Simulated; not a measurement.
**GeBC2: a single point and what it writes**

The system is GeBC2, a structure type of another compound, with these elements put in. Wanted, at the geometry given: whether it is a metal or has a gap, how the charge is shared and how far the cell is from equilibrium.

Computed, not measured: unnamed code, DFT, PBE, no spin polarisation, plane waves, PAW.

**1. Geometry**

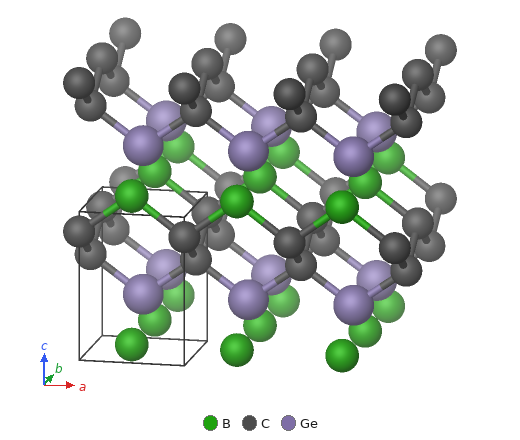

The cell, seen slightly off an axis (boron green, carbon dark grey, germanium purple). 3×2×2 cells are drawn.

It takes space group Pmm2 (No. 25, orthorhombic). Conventional cell: a = 2.781 Å, b = 2.810 Å, c = 3.987 Å, α = 90.00°, β = 90.00°, γ = 90.00°. B (site symmetry mm2) is surrounded by 2 Ge at 1.72 Å and 2 C at 1.74 Å. C (site symmetry mm2) is surrounded by 2 C at 1.68 Å and 2 B at 1.74 Å. C (site symmetry mm2) has 2 C at 1.68 Å and 2 Ge at 1.72 Å as nearest neighbours. Ge (site symmetry mm2) is surrounded by 2 C at 1.72 Å and 2 B at 1.72 Å.

Structure file:

```
B C Ge
1.0
     2.80952    0.00000    0.00000
     0.00000    2.78107    0.00000
     0.00000    0.00000    3.98656
B C Ge
1 2 1
Direct
  0.50000 0.00000 0.12400
  0.00000 0.00000 0.86600
  0.00000 0.50000 0.63100
  0.50000 0.50000 0.38000
```

Its first density is an earlier solution for the same cell, read from a checkpoint.

**2. The calculation**

File input.yaml:

```yaml
crystal:
  lattice:
    - [2.809521, 0.0, 0.0]
    - [0.0, 2.78107, 0.0]
    - [0.0, 0.0, 3.986564]
  atoms:
    - { symbol: B, position: [0.5, 0.0, 0.124] }
    - { symbol: C, position: [0.0, 0.0, 0.866] }
    - { symbol: C, position: [0.0, 0.5, 0.631] }
    - { symbol: Ge, position: [0.5, 0.5, 0.38] }
  symmetry: { tolerance: 0.0003 }
kpoints:
  mp_grid: { grid: [9, 9, 7], shift: [0, 0, 0] }
  band_path:
    path:
      - [0.0, 0.0, 0.0]
      - [0.0, 0.5, 0.0]
      - [0.5, 0.5, 0.0]
      - [0.5, 0.0, 0.0]
      - [0.0, 0.0, 0.0]
      - [0.0, 0.0, -0.5]
      - [0.0, 0.5, -0.5]
      - [0.5, 0.5, -0.5]
      - [0.5, 0.0, -0.5]
      - [0.0, 0.0, -0.5]
      - [0.0, 0.5, 0.0]
    npoints: 6
magnetization:
  spin_polarized: false
scf:
  occupations: { method: cold, width: 0.0127 }
  lower_state_search: "off"
  max_iter: 200
hamiltonian:
  pseudopotentials: { kind: paw }
  xc: pbe
basis:
  ecutwfc: 420
  fft_grid_basis: typed
output:
  forces: true
  stress: true
  eigenvalues: true
  bader: true
  populations: true
  elf: true
  write_potential: true
  volumetric_format: npy
  dos:
    e_range: [-12, 8]
    de: 0.05
    projected: { site_lists: { B: [B], C: [C], Ge: [Ge] } }
checkpoint:
  read: saved_state
```

The program printed:

```text
Warning: checkpoint.read: basis.xc_grid differs: saved 1, current 2 (points along each axis for each point of the dense box; where the key is left out runs that use forces, runs that use the stress, dielectric runs by a finite field, finite-displacement phonons, runs of phonons.displacement_patterns under a GGA or a meta-GGA, phonons by method: dfpt, dielectric runs by the response, runs on support functions, runs on PAW files under a meta-GGA or a hybrid on one, runs at kind: all_electron or under a hybrid on a GGA, runs under a text's formulas of a gradient, and runs on PAW files that evaluate rPW86 or Becke's exchange or LYP's correlation can take a finer level, which can go by the root key accuracy; a number is taken as typed: the saved number, typed, holds this deck to the state's level, where the deck is accepted there); the SCF iterates at this deck's level from the saved density; a trajectory continued from that state goes on on another energy surface; basis.xc_grid: 1, typed and accepted, keeps it on the saved one
Warning: RAYON_NUM_THREADS=1 ignored (pool sized by the plan → 1); use --threads N
Engine: dft, aarch64-unknown-linux-gnu
Pseudopotentials: kind: paw
Pseudopotential: B, paw, valence charge 3, recommended cutoff 420 eV (normal), B.paw
Pseudopotential: C, paw, valence charge 4, recommended cutoff 420 eV (normal), C.paw
Pseudopotential: Ge, paw, valence charge 14, recommended cutoff 420 eV (normal), Ge.paw
Functional definition: PBE
  parameter kappa = 0.804
  parameter beta = 0.06672455060314922
  exchange = pbe_x(kappa = kappa, mu = beta*pi^2/3)
  correlation = pbe_c(beta = beta)
Crystal: 4 atoms, lattice volume = 31.149 Å³
Basis set: ecut = 420 eV, 617 PW (Γ), exchange–correlation on 40×40×54 points (8 copies of the dense FFT grid, shifted against one another)
Bands: 17, of which v1, the nominal top of the filled ones, is band 13 counted from 1 (12 counted from 0)
Symmetry: 4 space group operations
Space group: Pmm2 (ITA 25), of the structure as read, at distance tolerance 9.4e-4 Å
k-points: 100 of 567 (time reversal used)
Non-local potential: B, projectors of the file, l = 0: 2, l = 1: 2, l = 2: 1
Non-local potential: C, projectors of the file, l = 0: 2, l = 1: 2, l = 2: 1
Non-local potential: Ge, projectors of the file, l = 0: 2, l = 1: 2, l = 2: 3, l = 3: 1
PAW form: soft (Blöchl's): semilocal exchange-correlation on the pseudo side does not see the compensation charge
PAW one-centre angular grid: B, 110 points (default); XC on 64 Gauss nodes
PAW one-centre angular grid: C, 110 points (default); XC on 64 Gauss nodes
PAW one-centre angular grid: Ge, 590 points (default); XC on 64 Gauss nodes
Initial density: read from a saved state, or passed on in memory by an earlier SCF of this step, an earlier step, the calling program or the single point that the run made first
Initial wavefunctions: pseudopotential atomic-orbital guess
Functional: x = pbe(κ = 0.804, μ = 0.2195149727645171), c = pbe(β = 0.06672455060314922)
iter 1 solved again at ethr=1.12e-4 eV; its pass at ethr=3.10e-3 eV (dr2=2.79e-2 eV) is discarded
SCF iter   1: F=—  HF=-4946.128430 eV  |F-HF|=—  |Δ(HF+E_count)|=         —  Δρ=7.56e-3  dr2=2.75e-2  ethr=1.12e-4  ⟨swp⟩=1.0  Hψ=10567  notcnv=0
preconditioner: auto → none  [metal: Δε(μ)=0.010 eV  Ē_g=20.421 eV  σ=0.013 eV  W_gap=0.47  n_scr=6 (ndim 8)  ℏωp=33.3 eV  f_vac=0.000  D(μ)=2.08/eV (n_scr^D=20)]
SCF iter   2: F=—  HF=-4946.121136 eV  |F-HF|=—  |Δ(HF+E_count)|=   7.29e-3  S|Δr|=    0.00e0  Δρ=2.51e-3  dr2=2.01e-3  ethr=1.10e-4  ⟨swp⟩=2.1  Hψ=2448  notcnv=0
SCF iter   3: F=—  HF=-4946.120631 eV  |F-HF|=—  |Δ(HF+E_count)|=   5.04e-4  S|Δr|=    0.00e0  Δρ=5.16e-4  dr2=3.67e-5  ethr=8.05e-6  ⟨swp⟩=2.3  Hψ=2703  notcnv=0
SCF iter   4: F=—  HF=-4946.120670 eV  |F-HF|=—  |Δ(HF+E_count)|=   3.86e-5  S|Δr|=    0.00e0  Δρ=1.47e-4  dr2=3.43e-6  ethr=1.47e-7  ⟨swp⟩=2.0  Hψ=2910  notcnv=0
SCF iter   5: F=—  HF=-4946.120668 eV  |F-HF|=—  |Δ(HF+E_count)|=   1.73e-6  S|Δr|=    0.00e0  Δρ=4.29e-5  dr2=1.67e-7  ethr=1.37e-8  ⟨swp⟩=2.0  Hψ=2918  notcnv=0
SCF iter   6: F=-4946.120668 eV  HF=-4946.120668 eV  |F-HF|=4.34e-9  |Δ(HF+E_count)|=   1.45e-7  S|Δr|=    0.00e0  Δρ=7.52e-6  dr2=6.17e-9  ethr=4.00e-10  ⟨swp⟩=8.3  Hψ=10017  notcnv=0
SCF 1 converged in 6 iterations: F = -4946.120668 eV  dr2 = 6.17e-9
NSCF: frozen V_eff on 61 k-points
SCF converged after 6 iterations
Stability not checked: this state was not tested for a lower state beside it, because cold or Methfessel-Paxton smearing, or corrected tetrahedra, fill the levels in a way that the test cannot read (fill_not_monotonic; see scf.lower_state_search)
Free energy (F): -4946.120668 eV
Harris-Foulkes:  -4946.120668 eV  (|F-HF|=4.34e-9)
Internal energy: -4946.120603 eV  (E = F + TS)
E sigma→0 (E₀):  -4946.120646 eV
Entropy (-TS):   -0.000066 eV (-0.016 meV/atom)
Fermi energy:    13.317329 eV
--- Per-component energies (eV) ---
  E_band       = -11.059542
  E_kinetic    = 355.234555
  E_local      = -2382.190102  (includes V_loc(G=0)·N_el)
  E_nonlocal   = 490.421929
  E_hartree    = 1042.444487
  E_xc         = -210.417255
  E_vxc        = -230.573825  (∫ρ·V_xc dr)
  E_paw        = -2297.074204  (= ΣΔE_a)
  E_vpaw       = -328.841146  (= ΣTr[D̂ρ^β])
  E_aug_tail   = 0.000334  (compensation charges beyond the density's cutoff)
  E_ewald      = -1944.540345
  E_smearing   = -0.000066  (= −TS)
  E_closure    = -0.000000  (closes the sum)
  Σ components = -4946.120668   (vs F -4946.120668, Δ=0.00e0)
--- Forces (eV/Å), atoms counted from 1 ---
  atom   1  B      0.00000000     0.00000000   -12.44675847
  atom   2  C      0.00000000     0.00000000     0.36592318
  atom   3  C      0.00000000     0.00000000     9.44260026
  atom   4  Ge     0.00000000     0.00000000     2.63825113
  max |Σ_I F_I| component: 1.61e-5 eV/Å
--- Stress (GPa, compression-positive) ---
       78.814707       0.000000       0.000000
        0.000000      63.788036       0.000000
        0.000000       0.000000      90.516599
  P = ⅓ Tr σ = 77.7064 GPa (777.064 kbar)
--- Band table (eV; the first three rows and the last of 100) ---
  k-point 0: bands = ["-11.0076", "-10.7480", "-10.7069", "-10.6544", "-10.5540", "-4.6558", "3.0014", "3.7185", "9.0243", "9.3091", "14.6517", "15.2017", "15.8699", "17.1373", "18.1955", "19.5648", "19.6347"]
  k-point 1: bands = ["-11.0075", "-10.7487", "-10.7077", "-10.6526", "-10.5540", "-4.5144", "1.4489", "5.4584", "9.1436", "9.4608", "14.2813", "14.6069", "15.2227", "17.0857", "18.3737", "19.7082", "20.2623"]
  k-point 2: bands = ["-11.0074", "-10.7501", "-10.7093", "-10.6486", "-10.5540", "-4.1161", "-0.1272", "7.5902", "9.4571", "9.8901", "13.2261", "13.4557", "14.1117", "17.1300", "18.3354", "20.2209", "21.4519"]
  k-point 99: bands = ["-10.8163", "-10.8078", "-10.7313", "-10.6212", "-10.5118", "1.6132", "2.9735", "4.5631", "6.2616", "6.8380", "7.5257", "8.4012", "9.0567", "20.0012", "21.1387", "22.5926", "23.2254"]
--- Löwdin populations: 4 sites ---
  site symbol       q [e]
     0      B      3.4529
     1      C      4.0562
     2      C      4.4401
     3     Ge     12.9874
  spilling = 0.002533 (of n_electrons = 25.000000)
--- Bader charges: 4 sites ---
  site symbol  charge [e]  shift [e]
     0      B      0.4608     0.0201
     1      C     -0.7299     0.0032
     2      C     -0.7849     0.0203
     3     Ge      1.0540     0.0437
  estimated error of the sums over rays = 8.0e-4 e
```

It took 63 s on 1 thread of an Arm CPU, shared host; peak memory 0.35 GiB.

**3. Forces on the atoms, stress on the cell**

The largest forces, with each atom's nearest neighbour:

| atom | force (eV/Å) | nearest | distance (Å) | direction |
| --- | --- | --- | --- | --- |
| B1 | 12.447 | Ge4 | 1.72 | (others are as near) |
| C3 | 9.443 | C2 | 1.68 | (others are as near) |
| Ge4 | 2.638 | C3 | 1.72 | (others are as near) |
| C2 | 0.366 | C3 | 1.68 | (others are as near) |

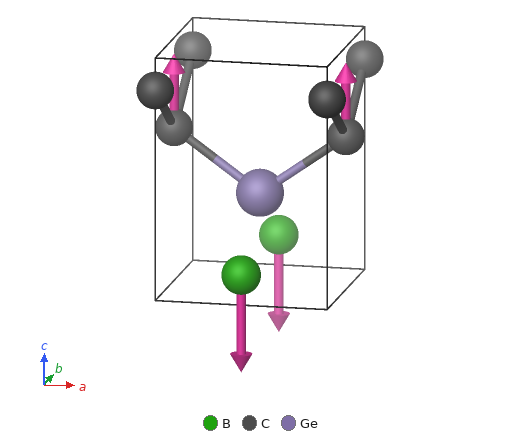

Forces as arrows; the longest is 12.45 eV/Å.

Principal stresses (compression positive): 63.79, 78.81, 90.52 GPa; their mean, the pressure, is 77.71 GPa.

**4. Band structure**

bands.tsv at the labelled points (eV, zero at the Fermi level):

| point | band 11 | band 12 | band 13 | band 14 | band 15 | band 16 |
| --- | --- | --- | --- | --- | --- | --- |
| Γ | 1.33 | 1.88 | 2.55 | 3.82 | 4.88 | 6.25 |
| X | -5.21 | -1.14 | -0.73 | 7.58 | 7.96 | 8.99 |
| S | -4.47 | -3.18 | -3.14 | 2.90 | 3.51 | 5.42 |
| Y | -4.62 | -2.80 | 1.52 | 5.71 | 7.41 | 7.97 |
| Γ | 1.33 | 1.88 | 2.55 | 3.82 | 4.88 | 6.25 |
| Z | -2.32 | -1.04 | -0.12 | 4.11 | 4.53 | 8.75 |
| U | -0.95 | -0.79 | -0.55 | 7.45 | 7.58 | 8.32 |
| R | -5.98 | -5.41 | -5.28 | 7.80 | 7.98 | 9.18 |
| T | -1.37 | 0.06 | 1.83 | 4.65 | 6.96 | 7.18 |
| Z | -2.32 | -1.04 | -0.12 | 4.11 | 4.53 | 8.75 |
| X | -5.21 | -1.14 | -0.73 | 7.58 | 7.96 | 8.99 |

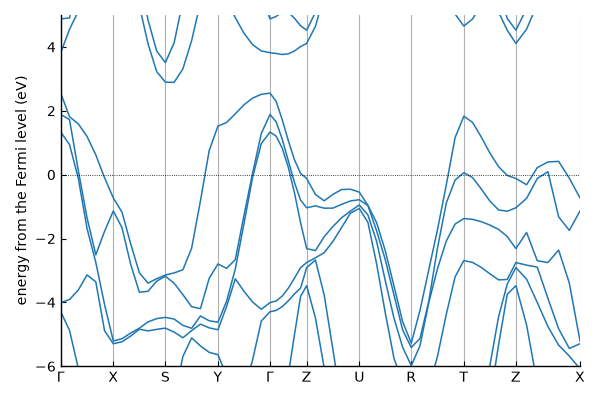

Bands along the path (those far from the Fermi level are not drawn).

**5. States by energy**

States per cell by energy window, from dos.tsv and pdos.tsv (tetrahedra; eV from the Fermi level):

| from | to | total | B p | C s | C p | Ge p |
| --- | --- | --- | --- | --- | --- | --- |
| -8.0 | -7.0 | 0.64 | 0.09 | 0.08 | 0.26 | 0.11 |
| -7.0 | -6.0 | 1.03 | 0.14 | 0.08 | 0.52 | 0.18 |
| -6.0 | -5.0 | 1.05 | 0.15 | 0.07 | 0.60 | 0.15 |
| -5.0 | -4.0 | 1.42 | 0.25 | 0.06 | 0.83 | 0.18 |
| -4.0 | -3.0 | 1.63 | 0.33 | 0.05 | 0.95 | 0.22 |
| -3.0 | -2.0 | 1.44 | 0.37 | 0.03 | 0.77 | 0.21 |
| -2.0 | -1.0 | 1.16 | 0.35 | 0.02 | 0.56 | 0.18 |
| -1.0 | 0.0 | 1.05 | 0.35 | 0.02 | 0.49 | 0.16 |
| 0.0 | 1.0 | 0.63 | 0.25 | 0.01 | 0.24 | 0.11 |
| 1.0 | 2.0 | 0.30 | 0.15 | 0.00 | 0.08 | 0.06 |
| 2.0 | 3.0 | 0.01 | 0.01 | 0.00 | 0.00 | 0.00 |
| 3.0 | 4.0 | 0.11 | 0.02 | 0.04 | 0.03 | 0.01 |
| 4.0 | 5.0 | 0.45 | 0.05 | 0.14 | 0.14 | 0.05 |

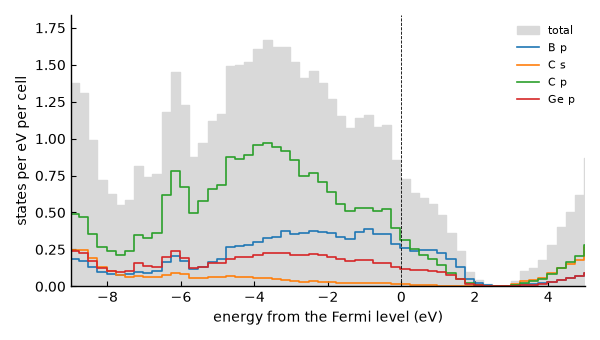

Total and projected density of states, in bins of 0.25 eV.

**6. Atomic charges**

Gathered by element (positive charge: electrons given up):

| element | atoms | Bader charge (e) | Bader volume (Å³) | Löwdin charge (e) |
| --- | --- | --- | --- | --- |
| B | 1 | +0.46 | 5.5 | -0.45 |
| C | 2 | -0.78 to -0.73 | 7.9 to 8.8 | -0.44 to -0.06 |
| Ge | 1 | +1.05 | 8.9 | +1.01 |

The Löwdin projection spills 0.3 % of the electrons and depends on the orbitals chosen; where it disagrees with Bader's partition, neither is an observable.

**7. Fields in real space**

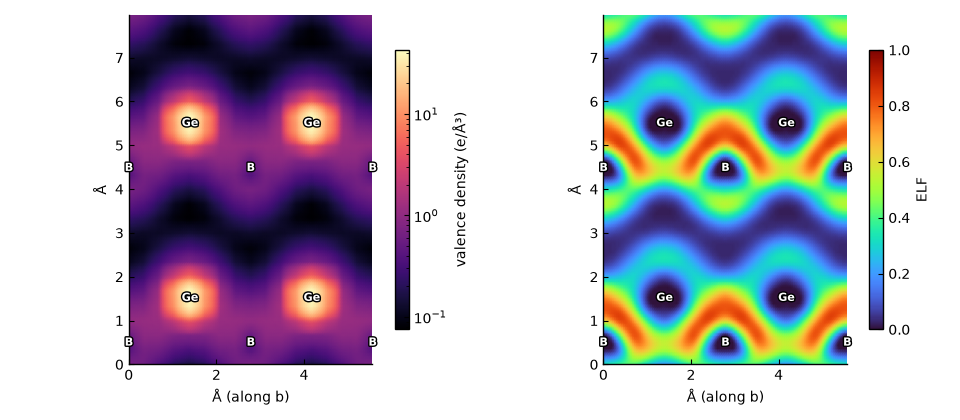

Valence density (left, log scale) and ELF (right) in the plane spanned by b and c at height 0.500 along a (axes of the input's cell); atoms within 0.2 Å are lettered, 2×2 cells. These are the smooth PAW fields, not the true ones near the nuclei.

Scans along the contacts give these minima of the density:

| contact | length (Å) | minimum at (fraction) | density (e/Å³) | ELF |
| --- | --- | --- | --- | --- |
| C2–C3 | 1.677 | 0.50 | 1.180 | 0.91 |
| C3–Ge4 | 1.725 | deep in a PAW sphere | – | – |
| B1–Ge4 | 1.725 | no inner minimum | – | – |
| B1–C2 | 1.741 | no inner minimum | – | – |

**8. Results**

| quantity | value |
| --- | --- |
| largest force | 12.447 eV/Å on B1 |
| pressure | 77.7 GPa |
| formation energy (elements from separate runs) | 1.67 eV/atom |
| character | metal |
| density of states, mean within 0.25 eV of the Fermi level | 0.79 per eV per cell |
| Bader charges | B +0.46, C -0.78 to -0.73, Ge +1.05 e |

It is a metal; within 0.25 eV of the Fermi level the density of states averages 0.79 per eV per cell, mostly C p (44 %), B p (35 %) and Ge p (16 %). Forces reach 12.4 eV/Å, so the geometry is far from rest and the levels are not those of the relaxed cell. Ge loses most charge (+1.05 e on average) and C gains most (-0.76 e). Set against separate runs on the elements (alpha-rhombohedral (B12), C graphite, Ge diamond), it forms at 1.67 eV per atom, so at this geometry it is not bound against them. The pressure of 77.7 GPa says the cell is too small, and unequal principal stresses would change its shape.

Keep in mind: atoms or cell far from equilibrium.
